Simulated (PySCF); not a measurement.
**PbH with other numerical set-ups**

Which parts of the numerical set-up matter for PbH? Each run edits the base script.

Computed with PySCF 2.14.0. Level: each script names its method and basis.

2 further runs of the same task are left out: 2 for a known fault of the program.

## Step 1: The system as given

PbH: 2 atoms, charge 0, spin multiplicity 2.

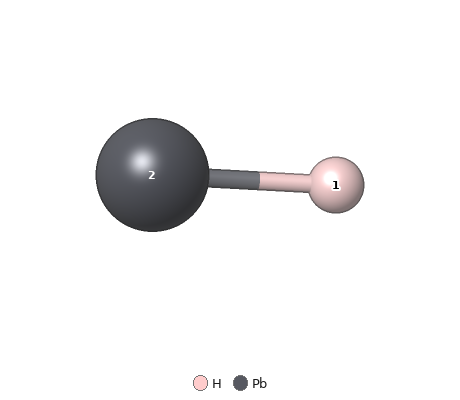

As it starts; hydrogen pink, lead dark grey; atoms are numbered from 1 in the order of the file.

## Step 2: The run that the others are compared with

Input file input.py:

```python
from pyscf import gto, scf, mp

mol = gto.M(
    atom='H 0 0 0; Pb 0 0 1.972',
    basis='jorge-dzp',
    charge=0,
    spin=1,
    verbose=4,
)
mf = scf.UHF(mol)
mf.kernel()
mp.MP2(mf).kernel()
mf.dip_moment()
print('orbital energies (hartree):', [e[max(0, n-3):n+3].round(4) for e, n in zip(mf.mo_energy, mol.nelec)])
```

Launch:

```sh
$ OMP_NUM_THREADS=1 python input.py
```

The log of this run is left out.

Base result: E(SCF) = -19512.545912 Eh, 11 cycles, E(MP2) − E(SCF) = -0.46331 Eh, ⟨S²⟩ = 0.755, μ = 0.75 D (of the SCF density).

No relativity is included for the heavy element. The bond length is a typed value, not an optimised one.

## Step 3: Ano-rcc-vdzp (X2C on)

Variant 1 changes basis set: jorge-dzp → ano-rcc-vdzp; spin-free X2C: off → on.

input.py: that of step 2 with these lines changed.

```diff
@@ -4,3 +4,3 @@
     atom='H 0 0 0; Pb 0 0 1.972',
-    basis='jorge-dzp',
+    basis='ano-rcc-vdzp',
     charge=0,
@@ -10,2 +10,3 @@
 mf = scf.UHF(mol)
+mf = mf.sfx2c1e()
 mf.kernel()
```

Launch:

```sh
$ OMP_NUM_THREADS=1 python input.py
```

The log of the run:

```text
PySCF version 2.14.0

[INPUT] verbose = 4
[INPUT] num. atoms = 2
[INPUT] num. electrons = 83
[INPUT] charge = 0
[INPUT] spin (= nelec alpha-beta = 2S) = 1
[INPUT] symmetry False subgroup None
[INPUT] Mole.unit = angstrom
[INPUT] Symbol           X                Y                Z      unit          X                Y                Z       unit  Magmom
[INPUT]  1 H      0.000000000000   0.000000000000   0.000000000000 AA    0.000000000000   0.000000000000   0.000000000000 Bohr   0.0
[INPUT]  2 Pb     0.000000000000   0.000000000000   1.972000000000 AA    0.000000000000   0.000000000000   3.726539917642 Bohr   0.0

nuclear repulsion = 22.0043262147262
number of shells = 7
number of NR pGTOs = 311
number of NR cGTOs = 73
basis = ano-rcc-vdzp
ecp = {}

******** <class 'pyscf.x2c.sfx2c1e.sfX2C1eUHF'> ********
method = sfX2C1eUHF
initial guess = minao
damping factor = 0
level_shift factor = 0
DIIS = <class 'pyscf.scf.diis.CDIIS'>
diis_start_cycle = 1
diis_space = 8
diis_damp = 0
SCF conv_tol = 1e-09
SCF conv_tol_grad = None
SCF max_cycles = 50
direct_scf = True
direct_scf_tol = 1e-13
number electrons alpha = 42  beta = 41

******** <class 'pyscf.x2c.sfx2c1e.SpinFreeX2CHelper'> ********
approx = 1e
xuncontract = 1
Set gradient conv threshold to 3.16228e-05
init E= -20884.5087950795

[... the frontier-level lines of each cycle are left out ...]

cycle= 1 E= -20884.7783639352  delta_E= -0.27  |g|= 0.101  |ddm|= 1.21
cycle= 2 E= -20884.787328854  delta_E= -0.00896  |g|= 0.0431  |ddm|= 0.177
cycle= 3 E= -20884.7882054455  delta_E= -0.000877  |g|= 0.0171  |ddm|= 0.0342
cycle= 4 E= -20884.7884025653  delta_E= -0.000197  |g|= 0.00429  |ddm|= 0.0239
cycle= 5 E= -20884.7884444856  delta_E= -4.19e-05  |g|= 0.00255  |ddm|= 0.0133
cycle= 6 E= -20884.7884686766  delta_E= -2.42e-05  |g|= 0.00192  |ddm|= 0.0116
cycle= 7 E= -20884.7884895732  delta_E= -2.09e-05  |g|= 0.00126  |ddm|= 0.0146
cycle= 8 E= -20884.7885040406  delta_E= -1.45e-05  |g|= 0.000472  |ddm|= 0.0196
cycle= 9 E= -20884.7885060774  delta_E= -2.04e-06  |g|= 0.000105  |ddm|= 0.00936
cycle= 10 E= -20884.7885061337  delta_E= -5.62e-08  |g|= 2.03e-05  |ddm|= 0.00162
cycle= 11 E= -20884.7885061345  delta_E= -8.11e-10  |g|= 6.16e-06  |ddm|= 0.000108
Extra cycle  E= -20884.7885061345  delta_E= -2.55e-11  |g|= 3.2e-06  |ddm|= 8.89e-06
converged SCF energy = -20884.7885061345  <S^2> = 0.76003757  2S+1 = 2.0100125

******** <class 'pyscf.mp.ump2.UMP2'> ********
nocc = (np.int64(42), np.int64(41)), nmo = (73, 73)
E(UMP2) = -20885.3810563685  E_corr = -0.592550233958649
E(SCS-UMP2) = -20885.3130038991  E_corr = -0.524497764636447
E_corr(same-spin) = -0.215264441669921
E_corr(oppo-spin) = -0.377285792288728
Dipole moment(X, Y, Z, Debye): -0.00000,  0.00000,  1.54466
orbital energies (hartree): [array([-0.6325, -0.3443, -0.2546, -0.0125,  0.1021,  0.3445]), array([-1.0756, -0.5779, -0.345 ,  0.004 ,  0.039 ,  0.1118])]
```

Wall time 31 s (1 thread of Intel Xeon Platinum 8488C, shared host).

This run: E(SCF) = -20884.788506 Eh, 11 cycles, E(MP2) − E(SCF) = -0.59255 Eh, ⟨S²⟩ = 0.760, μ = 1.54 D (of the SCF density).

## Step 4: Def2-tzvpp (core potential on)

Variant 2 changes basis set: jorge-dzp → def2-tzvpp; core potential: off → on. The core potential changes with it: totals don't compare.

input.py: that of step 2 with these lines changed.

```diff
@@ -4,3 +4,4 @@
     atom='H 0 0 0; Pb 0 0 1.972',
-    basis='jorge-dzp',
+    basis='def2-tzvpp',
+    ecp={'Pb': 'def2-tzvpp'},
     charge=0,
```

Launch:

```sh
$ OMP_NUM_THREADS=1 python input.py
```

The log of the run:

```text
PySCF version 2.14.0

[INPUT] verbose = 4
[INPUT] num. atoms = 2
[INPUT] num. electrons = 23
[INPUT] charge = 0
[INPUT] spin (= nelec alpha-beta = 2S) = 1
[INPUT] symmetry False subgroup None
[INPUT] Mole.unit = angstrom
[INPUT] Symbol           X                Y                Z      unit          X                Y                Z       unit  Magmom
[INPUT]  1 H      0.000000000000   0.000000000000   0.000000000000 AA    0.000000000000   0.000000000000   0.000000000000 Bohr   0.0
[INPUT]  2 Pb     0.000000000000   0.000000000000   1.972000000000 AA    0.000000000000   0.000000000000   3.726539917642 Bohr   0.0

nuclear repulsion = 5.90359971614605
number of shells = 22
number of NR pGTOs = 107
number of NR cGTOs = 64
basis = def2-tzvpp
ecp = {'Pb': 'def2-tzvpp'}

******** <class 'pyscf.scf.uhf.UHF'> ********
method = UHF
initial guess = minao
damping factor = 0
level_shift factor = 0
DIIS = <class 'pyscf.scf.diis.CDIIS'>
diis_start_cycle = 1
diis_space = 8
diis_damp = 0
SCF conv_tol = 1e-09
SCF conv_tol_grad = None
SCF max_cycles = 50
direct_scf = True
direct_scf_tol = 1e-13
number electrons alpha = 12  beta = 11
Set gradient conv threshold to 3.16228e-05
init E= -159.613678746227

[... the frontier-level lines of each cycle are left out ...]

cycle= 1 E= -192.013883341008  delta_E= -32.4  |g|= 1.21  |ddm|= 7.36
cycle= 2 E= -192.326503565199  delta_E= -0.313  |g|= 0.463  |ddm|= 2.33
cycle= 3 E= -192.38594257948  delta_E= -0.0594  |g|= 0.0562  |ddm|= 0.615
cycle= 4 E= -192.387244701595  delta_E= -0.0013  |g|= 0.00741  |ddm|= 0.0975
cycle= 5 E= -192.387323667734  delta_E= -7.9e-05  |g|= 0.0041  |ddm|= 0.0232
cycle= 6 E= -192.387342914076  delta_E= -1.92e-05  |g|= 0.00177  |ddm|= 0.00937
cycle= 7 E= -192.387356153945  delta_E= -1.32e-05  |g|= 0.0012  |ddm|= 0.00817
cycle= 8 E= -192.387366606239  delta_E= -1.05e-05  |g|= 0.00071  |ddm|= 0.00834
cycle= 9 E= -192.387371581866  delta_E= -4.98e-06  |g|= 0.000159  |ddm|= 0.009
cycle= 10 E= -192.387371725472  delta_E= -1.44e-07  |g|= 3.03e-05  |ddm|= 0.00166
cycle= 11 E= -192.387371727875  delta_E= -2.4e-09  |g|= 6.22e-06  |ddm|= 0.000208
cycle= 12 E= -192.387371727956  delta_E= -8.09e-11  |g|= 2.6e-06  |ddm|= 2.47e-05
Extra cycle  E= -192.387371727968  delta_E= -1.21e-11  |g|= 1.44e-06  |ddm|= 6.05e-06
converged SCF energy = -192.387371727968  <S^2> = 0.76242166  2S+1 = 2.0123833

******** <class 'pyscf.mp.ump2.UMP2'> ********
nocc = (np.int64(12), np.int64(11)), nmo = (64, 64)
E(UMP2) = -192.842593847793  E_corr = -0.455222119824673
E(SCS-UMP2) = -192.797650484909  E_corr = -0.410278756940416
E_corr(same-spin) = -0.15690898482599
E_corr(oppo-spin) = -0.298313134998683
Dipole moment(X, Y, Z, Debye):  0.00000, -0.00000,  1.55783
orbital energies (hartree): [array([-0.6275, -0.3433, -0.2539, -0.0126,  0.0958,  0.1643]), array([-1.0681e+00, -5.7290e-01, -3.4220e-01,  9.0000e-04,  3.3900e-02,
        1.0110e-01])]
```

Wall time 1.2 s (1 thread of Intel Xeon Platinum 8488C, shared host).

Outcome: E(SCF) = -192.387372 Eh, 12 cycles, E(MP2) − E(SCF) = -0.45522 Eh, ⟨S²⟩ = 0.762, μ = 1.56 D (of the SCF density).

## Step 5: Density fitting weigend

Variant 3 changes density fitting: none → weigend.

input.py: that of step 2 with these lines changed.

```diff
@@ -10,2 +10,3 @@
 mf = scf.UHF(mol)
+mf = mf.density_fit(auxbasis='weigend')
 mf.kernel()
```

Launch:

```sh
$ OMP_NUM_THREADS=1 python input.py
```

The log of the run:

```text
PySCF version 2.14.0

[INPUT] verbose = 4
[INPUT] num. atoms = 2
[INPUT] num. electrons = 83
[INPUT] charge = 0
[INPUT] spin (= nelec alpha-beta = 2S) = 1
[INPUT] symmetry False subgroup None
[INPUT] Mole.unit = angstrom
[INPUT] Symbol           X                Y                Z      unit          X                Y                Z       unit  Magmom
[INPUT]  1 H      0.000000000000   0.000000000000   0.000000000000 AA    0.000000000000   0.000000000000   0.000000000000 Bohr   0.0
[INPUT]  2 Pb     0.000000000000   0.000000000000   1.972000000000 AA    0.000000000000   0.000000000000   3.726539917642 Bohr   0.0

nuclear repulsion = 22.0043262147262
number of shells = 24
number of NR pGTOs = 155
number of NR cGTOs = 68
basis = jorge-dzp
ecp = {}

******** <class 'pyscf.df.df_jk.DFUHF'> ********
method = DFUHF
initial guess = minao
damping factor = 0
level_shift factor = 0
DIIS = <class 'pyscf.scf.diis.CDIIS'>
diis_start_cycle = 1
diis_space = 8
diis_damp = 0
SCF conv_tol = 1e-09
SCF conv_tol_grad = None
SCF max_cycles = 50
direct_scf = False
number electrons alpha = 42  beta = 41
Set gradient conv threshold to 3.16228e-05
******** <class 'pyscf.df.df.DF'> ********
auxbasis = weigend
init E= -19245.9065688444

[... the frontier-level lines of each cycle are left out ...]

cycle= 1 E= -20127.2737982823  delta_E= -881  |g|= 2.51  |ddm|= 3.98
cycle= 2 E= -20127.3628504059  delta_E= -0.0891  |g|= 0.615  |ddm|= 0.684
cycle= 3 E= -20127.3967687367  delta_E= -0.0339  |g|= 0.227  |ddm|= 0.55
cycle= 4 E= -20127.4022250855  delta_E= -0.00546  |g|= 0.00644  |ddm|= 0.113
cycle= 5 E= -20127.402311582  delta_E= -8.65e-05  |g|= 0.00284  |ddm|= 0.0377
cycle= 6 E= -20127.4023332874  delta_E= -2.17e-05  |g|= 0.00181  |ddm|= 0.013
cycle= 7 E= -20127.4023450163  delta_E= -1.17e-05  |g|= 0.00122  |ddm|= 0.00842
cycle= 8 E= -20127.4023550089  delta_E= -9.99e-06  |g|= 0.000569  |ddm|= 0.012
cycle= 9 E= -20127.4023579751  delta_E= -2.97e-06  |g|= 0.000135  |ddm|= 0.0101
cycle= 10 E= -20127.4023580932  delta_E= -1.18e-07  |g|= 2.97e-05  |ddm|= 0.00224
cycle= 11 E= -20127.4023580963  delta_E= -3.04e-09  |g|= 7.53e-06  |ddm|= 0.000345
cycle= 12 E= -20127.4023580964  delta_E= -1.31e-10  |g|= 1.85e-06  |ddm|= 6.9e-05
Extra cycle  E= -20127.4023580964  delta_E= -3.27e-11  |g|= 9.33e-07  |ddm|= 9.34e-06
converged SCF energy = -20127.4023580964  <S^2> = 0.75634947  2S+1 = 2.0063394

******** <class 'pyscf.mp.dfump2.DFUMP2'> ********
nocc = (np.int64(42), np.int64(41)), nmo = (68, 68)
E(DFUMP2) = -20127.9196599825  E_corr = -0.517301886105675
E(SCS-DFUMP2) = -20127.826404932  E_corr = -0.424046835553447
E_corr(same-spin) = -0.226979339738495
E_corr(oppo-spin) = -0.29032254636718
Dipole moment(X, Y, Z, Debye): -0.00000, -0.00000,  0.29424
orbital energies (hartree): [array([-0.5513, -0.3399, -0.2655, -0.0217,  0.1155,  0.3066]), array([-0.9385, -0.5038, -0.3253, -0.0027,  0.0307,  0.1266])]
```

It took 0.84 s on 1 thread of Intel Xeon Platinum 8488C, shared host.

The density fitting (weigend) was meant as a poor choice, so the numbers below may not describe PbH as the base run means it. Outcome: E(SCF) = -20127.402358 Eh, 12 cycles, E(MP2) − E(SCF) = -0.51730 Eh, ⟨S²⟩ = 0.756, μ = 0.29 D (of the SCF density).

The weigend set is made for the Coulomb term alone, and here it fits exchange too. Fitting should move the energy by under a millihartree an atom: this set doesn't cover the cores, and the row isn't comparable.

## Step 6: Cartesian functions on

Variant 4 changes Cartesian functions: off → on.

input.py: that of step 2 with these lines changed.

```diff
@@ -7,2 +7,3 @@
     spin=1,
+    cart=True,
     verbose=4,
```

Launch:

```sh
$ OMP_NUM_THREADS=1 python input.py
```

The log of the run:

```text
PySCF version 2.14.0

[INPUT] verbose = 4
[INPUT] num. atoms = 2
[INPUT] num. electrons = 83
[INPUT] charge = 0
[INPUT] spin (= nelec alpha-beta = 2S) = 1
[INPUT] symmetry False subgroup None
[INPUT] Mole.unit = angstrom
[INPUT] Cartesian GTO integrals (6d 10f)
[INPUT] Symbol           X                Y                Z      unit          X                Y                Z       unit  Magmom
[INPUT]  1 H      0.000000000000   0.000000000000   0.000000000000 AA    0.000000000000   0.000000000000   0.000000000000 Bohr   0.0
[INPUT]  2 Pb     0.000000000000   0.000000000000   1.972000000000 AA    0.000000000000   0.000000000000   3.726539917642 Bohr   0.0

nuclear repulsion = 22.0043262147262
number of shells = 24
number of NR pGTOs = 179
number of NR cGTOs = 78
basis = jorge-dzp
ecp = {}

******** <class 'pyscf.scf.uhf.UHF'> ********
method = UHF
initial guess = minao
damping factor = 0
level_shift factor = 0
DIIS = <class 'pyscf.scf.diis.CDIIS'>
diis_start_cycle = 1
diis_space = 8
diis_damp = 0
SCF conv_tol = 1e-09
SCF conv_tol_grad = None
SCF max_cycles = 50
direct_scf = True
direct_scf_tol = 1e-13
number electrons alpha = 42  beta = 41
Set gradient conv threshold to 3.16228e-05
init E= -18800.7100613645

[... the frontier-level lines of each cycle are left out ...]

cycle= 1 E= -19513.2930695299  delta_E= -713  |g|=  6.6  |ddm|= 31.3
cycle= 2 E= -19513.4841489708  delta_E= -0.191  |g|= 0.515  |ddm|= 0.955
cycle= 3 E= -19513.4985919983  delta_E= -0.0144  |g|= 0.141  |ddm|= 0.752
cycle= 4 E= -19513.501097493  delta_E= -0.00251  |g|= 0.0143  |ddm|= 0.148
cycle= 5 E= -19513.5011936457  delta_E= -9.62e-05  |g|= 0.00324  |ddm|= 0.0438
cycle= 6 E= -19513.5012199537  delta_E= -2.63e-05  |g|= 0.00154  |ddm|= 0.0227
cycle= 7 E= -19513.5012263367  delta_E= -6.38e-06  |g|= 0.00101  |ddm|= 0.0071
cycle= 8 E= -19513.5012308244  delta_E= -4.49e-06  |g|= 0.000571  |ddm|= 0.0065
cycle= 9 E= -19513.5012333676  delta_E= -2.54e-06  |g|= 0.000239  |ddm|= 0.00709
cycle= 10 E= -19513.5012338698  delta_E= -5.02e-07  |g|= 4.16e-05  |ddm|= 0.00458
cycle= 11 E= -19513.5012338791  delta_E= -9.22e-09  |g|= 7.98e-06  |ddm|= 0.000675
cycle= 12 E= -19513.5012338792  delta_E= -1.49e-10  |g|= 2.39e-06  |ddm|= 8.12e-05
Extra cycle  E= -19513.5012338792  delta_E= -2.18e-11  |g|= 1.23e-06  |ddm|= 1.27e-05
converged SCF energy = -19513.5012338792  <S^2> = 0.75513746  2S+1 = 2.0051309

******** <class 'pyscf.mp.ump2.UMP2'> ********
nocc = (np.int64(42), np.int64(41)), nmo = (78, 78)
E(UMP2) = -19514.1091540404  E_corr = -0.607920161136425
E(SCS-UMP2) = -19514.0487050742  E_corr = -0.547471195016094
E_corr(same-spin) = -0.210038075016481
E_corr(oppo-spin) = -0.397882086119945
Dipole moment(X, Y, Z, Debye): -0.00000,  0.00000,  0.72654
orbital energies (hartree): [array([-0.5453, -0.3365, -0.2535, -0.0192,  0.1118,  0.247 ]), array([-1.1377e+00, -5.0110e-01, -3.2260e-01, -1.1000e-03,  3.0800e-02,
        1.2460e-01])]
```

Run time: 4.2 s. Hardware: 1 thread of Intel Xeon Platinum 8488C, shared host.

Outcome: E(SCF) = -19513.501234 Eh (-25.9956 eV from the base), 12 cycles, E(MP2) − E(SCF) = -0.60792 Eh, ⟨S²⟩ = 0.755, μ = 0.73 D (of the SCF density).

## Step 7: Comparison

| run | E(SCF) (hartree) | from base (eV) | cycles | gap, α spin (eV) | SCF dipole (D) | functions | after the SCF |
| --- | --- | --- | --- | --- | --- | --- | --- |
| base | -19512.545912 | 0 | 11 | 6.37 | 0.75 | 68 | MP2 correlation -12.607 eV |
| ano-rcc-vdzp (X2C on) | -20884.788506 | not comparable | 11 | 6.59 | 1.54 | 73 | MP2 correlation -16.124 eV |
| def2-tzvpp (core potential on) | -192.387372 | not comparable | 12 | 6.57 | 1.56 | 64 | MP2 correlation -12.387 eV |
| density fitting weigend (poor choice) | -20127.402358 | not comparable | 12 | 6.63 | 0.29 | 68 | MP2 correlation -14.077 eV |
| Cartesian functions on | -19513.501234 | -25.9956 | 12 | 6.38 | 0.73 | 78 | MP2 correlation -16.542 eV |

Wall time on 1 thread of Intel Xeon Platinum 8488C, shared host, start-up included: base 2.3 s; ano-rcc-vdzp (X2C on) 31 s; def2-tzvpp (core potential on) 1.2 s; density fitting weigend (poor choice) 0.84 s; Cartesian functions on 4.2 s.

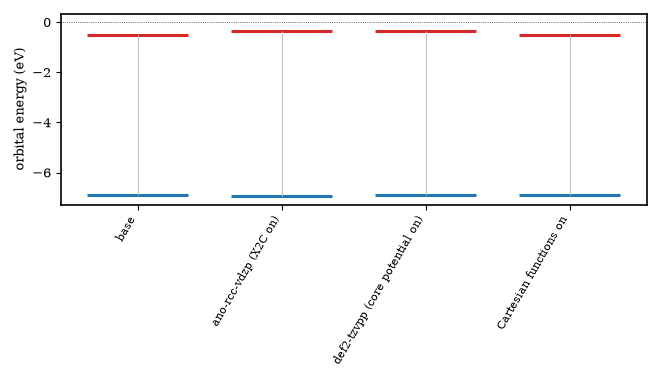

Highest filled (blue) and lowest empty (red) level of each run. Open-shell runs show the α spin alone. Unsound runs are left out.

The dearest run is “ano-rcc-vdzp (X2C on)”, at 31 s against 2.3 s. Rows marked «poor choice» come from settings spoiled on purpose.
